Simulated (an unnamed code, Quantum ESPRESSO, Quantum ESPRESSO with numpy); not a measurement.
# Quantum ESPRESSO and the unnamed code on the carriers of GeF2 (invented, CdI2 type), part 2 of 4

Aim: do two plane-wave programs agree on the gap, masses and deformation potentials of GeF2 (invented, CdI2 type)?

Quantum ESPRESSO 7.5 and the unnamed code; DFT LDA, scalar-relativistic, plane waves, PseudoDojo norm-conserving pseudopotentials.

So far, gap on the ground-state mesh (eV): step 2 (ground state, Quantum ESPRESSO) 1.84.

## 3. Bands over the whole zone, Quantum ESPRESSO

Transport needs the bands over the whole zone. They are solved at fixed density on 18×18×12 points, with empty bands.

nscf.in reads:

```
 &control
  verbosity = 'high'
    calculation='nscf',
    prefix='x',
    outdir='./tmp',
    pseudo_dir='./pseudo',
 /
 &system
  nbnd = 23
    ibrav=0,
    nat=3,
    ntyp=2,
    ecutwfc=84.0,
    occupations='fixed',
 /
 &electrons
  diago_full_acc = .true.
  diago_thr_init = 1.0d-9
    conv_thr=1.0d-12,
    mixing_beta=0.7,
    electron_maxstep=100,
 /
ATOMIC_SPECIES
 Ge     72.6300  Ge.upf
 F      18.9984  F.upf
CELL_PARAMETERS angstrom
     3.348002413    0.000000000    0.000000000
    -1.674001206    2.899455141    0.000000000
     0.000000000    0.000000000    4.191786983
ATOMIC_POSITIONS crystal
 Ge     0.000000000   0.000000000   0.000000000
 F      0.333333333   0.666666667   0.254123995
 F      0.666666667   0.333333333   0.745876005
K_POINTS automatic
 18 18 12 0 0 0
```

Command:

```
> OMP_NUM_THREADS=1 mpirun -n 4 pw.x -nk 4 -in nscf.in > nscf.out
```

What it wrote:

```text
[banner, memory and clock lines left out]
Program PWSCF v.7.5

     Atomic positions and unit cell read from directory:
     ./tmp/x.save/

     Message from routine setup:
     using ibrav=0 with symmetry is DISCOURAGED, use correct ibrav instead

     G-vector sticks info

     bravais-lattice index     =            0
     lattice parameter (alat)  =       6.3268  a.u.
     unit-cell volume          =     274.5984 (a.u.)^3
     number of atoms/cell      =            3
     number of atomic types    =            2
     number of electrons       =        28.00
     number of Kohn-Sham states=           23
     kinetic-energy cutoff     =      84.0000  Ry
     charge density cutoff     =     336.0000  Ry
     Exchange-correlation= SLA  PW   NOGX NOGC
                           (   1   4   0   0   0   0   0)

     celldm(1)=   6.326808  celldm(2)=   0.000000  celldm(3)=   0.000000
     celldm(4)=   0.000000  celldm(5)=   0.000000  celldm(6)=   0.000000

     crystal axes: (cart. coord. in units of alat)
               a(1) = (   1.000000   0.000000   0.000000 )
               a(2) = (  -0.500000   0.866025   0.000000 )
               a(3) = (   0.000000   0.000000   1.252026 )

     reciprocal axes: (cart. coord. in units 2 pi/alat)
               b(1) = (  1.000000  0.577350 -0.000000 )
               b(2) = (  0.000000  1.154701  0.000000 )
               b(3) = (  0.000000 -0.000000  0.798705 )

     PseudoPot. # 1 for Ge read from file:
     ./pseudo/Ge.upf
     Pseudo is Norm-conserving + core correction, Zval = 14.0
     Using radial grid of 1524 points,  6 beta functions with:
                l(1) =   0
                l(2) =   0
                l(3) =   1
                l(4) =   1
                l(5) =   2
                l(6) =   2

     PseudoPot. # 2 for F  read from file:
     ./pseudo/F.upf
     Pseudo is Norm-conserving + core correction, Zval =  7.0
     Using radial grid of  824 points,  5 beta functions with:
                l(1) =   0
                l(2) =   0
                l(3) =   1
                l(4) =   1
                l(5) =   2

     atomic species   valence    mass     pseudopotential
     Ge               14.00    72.63000     Ge( 1.00)
     F                 7.00    18.99840     F ( 1.00)

     12 Sym. Ops., with inversion, found

   Cartesian axes

     site n.     atom                  positions (alat units)
         1        Ge     tau(   1) = (   0.0000000   0.0000000   0.0000000  )
         2        F      tau(   2) = (  -0.0000000   0.5773503   0.3181699  )
         3        F      tau(   3) = (   0.5000000   0.2886751   0.9338564  )

   Crystallographic axes

     site n.     atom                  positions (cryst. coord.)
         1        Ge     tau(   1) = (  0.0000000  0.0000000  0.0000000  )
         2        F      tau(   2) = (  0.3333333  0.6666667  0.2541240  )
         3        F      tau(   3) = (  0.6666667  0.3333333  0.7458760  )

     number of k points=   394
                       cart. coord. in units 2pi/alat
        k(    1) = (   0.0000000   0.0000000   0.0000000), wk =   0.0005144
        k(    2) = (   0.0000000   0.0000000   0.0665588), wk =   0.0010288
        k(    3) = (   0.0000000   0.0000000   0.1331175), wk =   0.0010288
        k(    4) = (   0.0000000   0.0000000   0.1996763), wk =   0.0010288
        k(    5) = (   0.0000000   0.0000000   0.2662351), wk =   0.0010288
        k(    6) = (   0.0000000   0.0000000   0.3327939), wk =   0.0010288
        [...]

                       cryst. coord.
        k(    1) = (   0.0000000   0.0000000   0.0000000), wk =   0.0005144
        k(    2) = (   0.0000000   0.0000000   0.0833333), wk =   0.0010288
        k(    3) = (   0.0000000   0.0000000   0.1666667), wk =   0.0010288
        k(    4) = (   0.0000000   0.0000000   0.2500000), wk =   0.0010288
        k(    5) = (   0.0000000   0.0000000   0.3333333), wk =   0.0010288
        k(    6) = (   0.0000000   0.0000000   0.4166667), wk =   0.0010288
        [...]

     Dense  grid:    28595 G-vectors     FFT dimensions: (  40,  40,  48)

     The potential is recalculated from file :
     ./tmp/x.save/charge-density

     Starting wfcs are   17 randomized atomic wfcs +    6 random wfcs

     Band Structure Calculation
     Davidson diagonalization with overlap

     Computing kpt #:     1  of    99 on this pool

     Computing kpt #:     2  of    99 on this pool

     Computing kpt #:     3  of    99 on this pool

     Computing kpt #:     4  of    99 on this pool

     Computing kpt #:     5  of    99 on this pool

     Computing kpt #:     6  of    99 on this pool

     Computing kpt #:     7  of    99 on this pool

     Computing kpt #:     8  of    99 on this pool

     Computing kpt #:     9  of    99 on this pool

     Computing kpt #:    10  of    99 on this pool

     Computing kpt #:    11  of    99 on this pool

     Computing kpt #:    12  of    99 on this pool

     Computing kpt #:    13  of    99 on this pool

     Computing kpt #:    14  of    99 on this pool

     Computing kpt #:    15  of    99 on this pool

     Computing kpt #:    16  of    99 on this pool

[...]
Computing kpt #:    92  of    99 on this pool

     Computing kpt #:    93  of    99 on this pool

     Computing kpt #:    94  of    99 on this pool

     Computing kpt #:    95  of    99 on this pool

     Computing kpt #:    96  of    99 on this pool

     Computing kpt #:    97  of    99 on this pool

     Computing kpt #:    98  of    99 on this pool

     Computing kpt #:    99  of    99 on this pool

     ethr =  1.00E-09,  avg # of iterations = 27.0

     End of band structure calculation

          k = 0.0000 0.0000 0.0000 (  3557 PWs)   bands (ev):

   -18.1997 -18.1442 -18.1442 -18.1356 -18.1356 -17.1263 -16.2568  -1.6839
     1.5141   1.5141   1.7345   1.7345   2.7324   2.9236   9.0269  12.6406
    12.6406  15.5362  19.3568  20.8204  20.8204  21.7839  25.5202

          k = 0.0000 0.0000 0.0666 (  3557 PWs)   bands (ev):

   -18.1995 -18.1442 -18.1442 -18.1356 -18.1356 -17.1140 -16.2705  -1.6804
     1.5173   1.5173   1.7339   1.7339   2.4698   3.2091   8.9418  12.6343
    12.6343  15.7050  19.4103  20.7332  20.7332  21.8037  25.3713

          k = 0.0000 0.0000 0.1331 (  3569 PWs)   bands (ev):

   -18.1989 -18.1442 -18.1442 -18.1357 -18.1357 -17.0781 -16.3102  -1.6708
     1.5263   1.5263   1.7322   1.7322   2.1659   3.5802   8.7128  12.6173
    12.6173  16.1903  19.5648  20.5100  20.5100  21.8460  25.2098

          k = 0.0000 0.0000 0.1997 (  3575 PWs)   bands (ev):

   -18.1981 -18.1442 -18.1442 -18.1357 -18.1357 -17.0221 -16.3714  -1.6567
     1.5391   1.5391   1.7293   1.7293   1.9063   3.9448   8.4023  12.5944
    12.5944  16.9433  19.8009  20.2342  20.2342  21.8686  25.1354

     [... levels at further points cut ...]
          k =-0.2778 0.5453-0.3328 (  3554 PWs)   bands (ev):

   -18.3048 -18.2455 -18.1456 -18.1352 -18.1281 -16.3609 -16.2531  -2.2738
    -0.3269  -0.1663   0.6036   2.3527   2.4381   5.8556  10.6150  11.0349
    11.5190  16.7614  17.8869  20.5900  23.0002  23.8138  24.9678

     highest occupied, lowest unoccupied level (ev):     5.9111    7.7478

     XML data file, pseudopotentials, collected wavefunctions
```

This step gave:

| Property | Result |
| --- | --- |
| gap on the band mesh | 1.837 eV |

## 4. Effective masses, Quantum ESPRESSO

Central differences along 13 directions give the curvature at each extremum. Two step lengths are used, which the caption names.

bands.in, as its differences from nscf.in of step 3:

```diff
@@ -2,3 +2,3 @@
   verbosity = 'high'
-    calculation='nscf',
+    calculation='bands',
     prefix='x',
@@ -33,3 +33,12 @@
  F      0.666666667   0.333333333   0.745876005
-K_POINTS automatic
- 18 18 12 0 0 0
+K_POINTS crystal
+ 106
+   0.000000000  0.000000000 -0.500000000 1
+   0.021314045 -0.010657023 -0.500000000 1
+   0.000000000  0.018458505 -0.500000000 1
+   0.000000000  0.000000000 -0.473314255 1
+   0.015071306  0.005516481 -0.500000000 1
+   0.015071306 -0.020587787 -0.500000000 1
+   0.015071306 -0.007535653 -0.481130329 1
+   0.015071306 -0.007535653 -0.518869671 1
+      [... 98 more points cut here ...]
```

Command:

```
> OMP_NUM_THREADS=1 mpirun -n 4 pw.x -nk 4 -in bands.in > bands.out
```

What it wrote:

```text
[banner, memory and clock lines left out]
Program PWSCF v.7.5

     Atomic positions and unit cell read from directory:
     ./tmp/x.save/

     Message from routine setup:
     using ibrav=0 with symmetry is DISCOURAGED, use correct ibrav instead

     G-vector sticks info

     bravais-lattice index     =            0
     lattice parameter (alat)  =       6.3268  a.u.
     unit-cell volume          =     274.5984 (a.u.)^3
     number of atoms/cell      =            3
     number of atomic types    =            2
     number of electrons       =        28.00
     number of Kohn-Sham states=           23
     kinetic-energy cutoff     =      84.0000  Ry
     charge density cutoff     =     336.0000  Ry
     Exchange-correlation= SLA  PW   NOGX NOGC
                           (   1   4   0   0   0   0   0)

     celldm(1)=   6.326808  celldm(2)=   0.000000  celldm(3)=   0.000000
     celldm(4)=   0.000000  celldm(5)=   0.000000  celldm(6)=   0.000000

     crystal axes: (cart. coord. in units of alat)
               a(1) = (   1.000000   0.000000   0.000000 )
               a(2) = (  -0.500000   0.866025   0.000000 )
               a(3) = (   0.000000   0.000000   1.252026 )

     reciprocal axes: (cart. coord. in units 2 pi/alat)
               b(1) = (  1.000000  0.577350 -0.000000 )
               b(2) = (  0.000000  1.154701  0.000000 )
               b(3) = (  0.000000 -0.000000  0.798705 )

     PseudoPot. # 1 for Ge read from file:
     ./pseudo/Ge.upf
     Pseudo is Norm-conserving + core correction, Zval = 14.0
     Using radial grid of 1524 points,  6 beta functions with:
                l(1) =   0
                l(2) =   0
                l(3) =   1
                l(4) =   1
                l(5) =   2
                l(6) =   2

     PseudoPot. # 2 for F  read from file:
     ./pseudo/F.upf
     Pseudo is Norm-conserving + core correction, Zval =  7.0
     Using radial grid of  824 points,  5 beta functions with:
                l(1) =   0
                l(2) =   0
                l(3) =   1
                l(4) =   1
                l(5) =   2

     atomic species   valence    mass     pseudopotential
     Ge               14.00    72.63000     Ge( 1.00)
     F                 7.00    18.99840     F ( 1.00)

     12 Sym. Ops., with inversion, found

   Cartesian axes

     site n.     atom                  positions (alat units)
         1        Ge     tau(   1) = (   0.0000000   0.0000000   0.0000000  )
         2        F      tau(   2) = (  -0.0000000   0.5773503   0.3181699  )
         3        F      tau(   3) = (   0.5000000   0.2886751   0.9338564  )

   Crystallographic axes

     site n.     atom                  positions (cryst. coord.)
         1        Ge     tau(   1) = (  0.0000000  0.0000000  0.0000000  )
         2        F      tau(   2) = (  0.3333333  0.6666667  0.2541240  )
         3        F      tau(   3) = (  0.6666667  0.3333333  0.7458760  )

     number of k points=   106
                       cart. coord. in units 2pi/alat
        k(    1) = (   0.0000000   0.0000000  -0.3993526), wk =   0.0188679
        k(    2) = (   0.0213140  -0.0000000  -0.3993526), wk =   0.0188679
        k(    3) = (   0.0000000   0.0213140  -0.3993526), wk =   0.0188679
        k(    4) = (   0.0000000   0.0000000  -0.3780386), wk =   0.0188679
        k(    5) = (   0.0150713   0.0150713  -0.3993526), wk =   0.0188679
        k(    6) = (   0.0150713  -0.0150713  -0.3993526), wk =   0.0188679
        [...]

                       cryst. coord.
        k(    1) = (   0.0000000   0.0000000  -0.5000000), wk =   0.0188679
        k(    2) = (   0.0213140  -0.0106570  -0.5000000), wk =   0.0188679
        k(    3) = (   0.0000000   0.0184585  -0.5000000), wk =   0.0188679
        k(    4) = (   0.0000000   0.0000000  -0.4733143), wk =   0.0188679
        k(    5) = (   0.0150713   0.0055165  -0.5000000), wk =   0.0188679
        k(    6) = (   0.0150713  -0.0205878  -0.5000000), wk =   0.0188679
        [...]

     Dense  grid:    28595 G-vectors     FFT dimensions: (  40,  40,  48)

     The potential is recalculated from file :
     ./tmp/x.save/charge-density

     Starting wfcs are   17 randomized atomic wfcs +    6 random wfcs

     Band Structure Calculation
     Davidson diagonalization with overlap

     Computing kpt #:     1  of    27 on this pool

     Computing kpt #:     2  of    27 on this pool

     Computing kpt #:     3  of    27 on this pool

     Computing kpt #:     4  of    27 on this pool

     Computing kpt #:     5  of    27 on this pool

     Computing kpt #:     6  of    27 on this pool

     Computing kpt #:     7  of    27 on this pool

     Computing kpt #:     8  of    27 on this pool

     Computing kpt #:     9  of    27 on this pool

     Computing kpt #:    10  of    27 on this pool

     Computing kpt #:    11  of    27 on this pool

     Computing kpt #:    12  of    27 on this pool

     Computing kpt #:    13  of    27 on this pool

     Computing kpt #:    14  of    27 on this pool

     Computing kpt #:    15  of    27 on this pool

     Computing kpt #:    16  of    27 on this pool

[...]
Computing kpt #:    20  of    27 on this pool

     Computing kpt #:    21  of    27 on this pool

     Computing kpt #:    22  of    27 on this pool

     Computing kpt #:    23  of    27 on this pool

     Computing kpt #:    24  of    27 on this pool

     Computing kpt #:    25  of    27 on this pool

     Computing kpt #:    26  of    27 on this pool

     Computing kpt #:    27  of    27 on this pool

     ethr =  1.00E-09,  avg # of iterations = 23.2

     End of band structure calculation

          k = 0.0000 0.0000-0.3994 (  3552 PWs)   bands (ev):

   -18.1966 -18.1442 -18.1442 -18.1359 -18.1359 -16.8525 -16.5513  -1.6256
     1.5385   1.5678   1.5678   1.7205   1.7205   4.5958   7.7478  12.5496
    12.5496  19.7413  19.7561  19.7561  20.3876  21.4355  22.0273

          k = 0.0213-0.0000-0.3994 (  3584 PWs)   bands (ev):

   -18.1964 -18.1451 -18.1441 -18.1361 -18.1359 -16.8516 -16.5497  -1.6294
     1.5143   1.5658   1.5658   1.7221   1.7390   4.5977   7.7572  12.5369
    12.5515  19.6932  19.7412  19.7637  20.4020  21.4437  22.0999

          k = 0.0000 0.0213-0.3994 (  3578 PWs)   bands (ev):

   -18.1964 -18.1451 -18.1441 -18.1361 -18.1359 -16.8516 -16.5497  -1.6294
     1.5144   1.5634   1.5682   1.7220   1.7391   4.5977   7.7572  12.5369
    12.5515  19.6930  19.7412  19.7638  20.4020  21.4437  22.0999

          k = 0.0000 0.0000-0.3780 (  3564 PWs)   bands (ev):

   -18.1966 -18.1442 -18.1442 -18.1359 -18.1359 -16.8563 -16.5474  -1.6260
     1.5430   1.5673   1.5673   1.7207   1.7207   4.5864   7.7577  12.5502
    12.5502  19.6313  19.7622  19.7622  20.3886  21.4945  22.0883

     [... levels at further points cut ...]
          k = 0.3579 0.5527-0.4240 (  3545 PWs)   bands (ev):

   -18.2935 -18.2599 -18.1448 -18.1340 -18.1301 -16.3300 -16.2738  -2.2348
    -0.3124  -0.2637   0.5040   2.4314   2.4500   5.8951  10.7309  11.0585
    11.3269  16.9407  17.5645  21.4073  23.0172  23.8366  24.3968

     XML data file, pseudopotentials, collected wavefunctions
```

Numbers from this step:

```
gap                             : 1.837 eV
least direct gap at the extrema : 3.152 eV
```

Principal masses from central differences at 0.008 and 0.03 1/Å; none where several bands meet, where no mass tensor could be fitted or where the gap at the point is too small for a parabola; 0.04 and 0.08 1/Å away from Γ, extrapolated to zero step, since the plane-wave count jumps with k. Band extrema:

```tsv
band	point	k1	k2	k3	valleys in the zone	degeneracy	E - E_VBM (eV)	direct gap there (eV)	m1 (m_e)	m2 (m_e)	m3 (m_e)	DOS mass of one valley (m_e)	conductivity mass (m_e)	non-parabolicity (1/eV)
conduction	A	0	0	0.5	1	1	1.837	3.152	0.612	0.646	0.646	0.635	0.634	-
valence	H	0.3333	0.3333	0.5	2	1	0	4.901	1.11	1.11	5.13	1.85	1.51	-
```

Cartesian directions of the cell. Directional masses, by row:

```tsv
band	point	branch from the edge	offset from the edge (eV)	m along 100 (m_e)	m along 010 (m_e)	m along 001 (m_e)	m along 110 (m_e)	m along 101 (m_e)	m along 011 (m_e)	m along 111 (m_e)
conduction	A	1	0	0.646	0.646	0.612	0.646	0.629	0.629	0.634
valence	H	1	0	1.11	1.11	5.13	1.11	1.83	1.83	1.51
```

The refined gap is 1.837 eV, within a few meV of the value on the ground-state mesh.

## 5. Transport from the interpolated bands, Quantum ESPRESSO

The bands are interpolated by star functions and summed on a fine mesh. With rigid bands and one relaxation time τ, the Seebeck coefficient is free of τ and the conductivities scale with it.

This step: DFT LDA, scalar-relativistic, plane waves, PseudoDojo norm-conserving pseudopotentials (Quantum ESPRESSO with numpy post-processing).

Numbers from this step:

| Quantity | Value |
| --- | --- |
| hole density-of-states mass at 300 K | 3.24 m_e, all valleys |
| electron density-of-states mass at 300 K | 0.643 m_e, all valleys; rough where light |
| gap used | 1.837 eV |

Mean of the diagonal. Table of Seebeck coefficient by n-type doping:

```tsv
n-type doping (cm^-3)	300 K (μV/K)	600 K (μV/K)	900 K (μV/K)
1.0e17	-634	-726	-779
1.0e18	-436	-527	-581
3.0e18	-342	-433	-487
1.0e19	-243	-331	-384
3.0e19	-160	-240	-292
1.0e20	-86.3	-150	-196
3.0e20	-44.3	-85.1	-120
1.0e21	-21	-41.7	-61.9
```

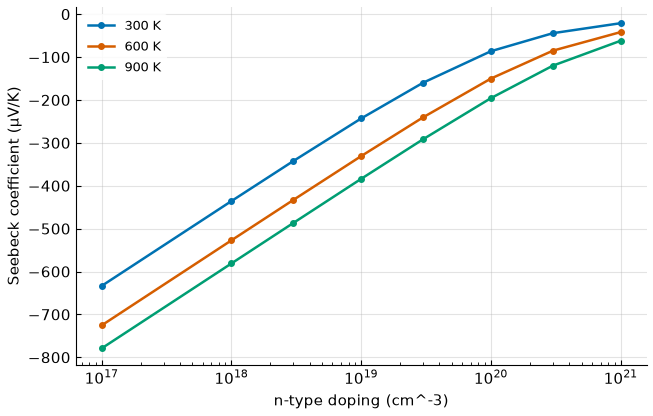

Seebeck coefficient against n-type doping.

Mean of the diagonal. The Seebeck coefficient by p-type doping:

```tsv
p-type doping (cm^-3)	300 K (μV/K)	600 K (μV/K)	900 K (μV/K)
1.0e17	838	940	999
1.0e18	640	742	810
3.0e18	546	647	716
1.0e19	442	544	612
3.0e19	349	450	518
1.0e20	249	347	415
3.0e20	166	257	323
1.0e21	90.8	167	229
```

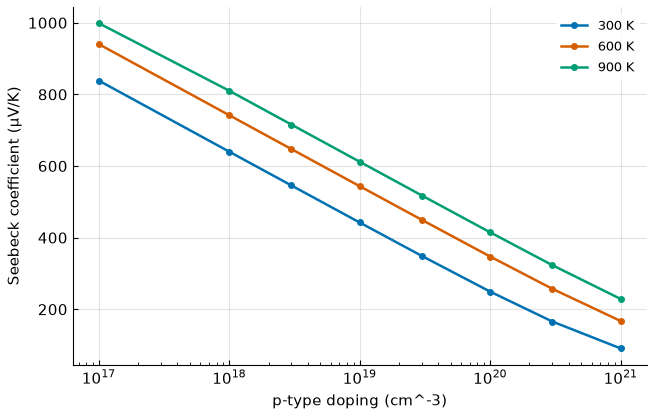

Seebeck coefficient, plotted against p-type doping.

Settings: bands on 18×18×12 points, 2229 star functions (5 a point), sums on 96×96×63; no shift of the gap.

The thermal density-of-states mass of electrons, 0.64 mₑ, agrees with 0.64 mₑ from the curvature and the valley count.

(Continued in part 3 of 4.)

[Launcher and loader lines and one remark on files are left out of these logs.]

[Logs are printed without paths, hosts, clocks, repeated set-up lines and the standing remarks that a program may print on its own settings, such as how far it seeks lower states.]

[Hosts, paths, dates, database ids (printed as entryN), source tags and the programs' standing remarks are cut or masked in the printed files.]
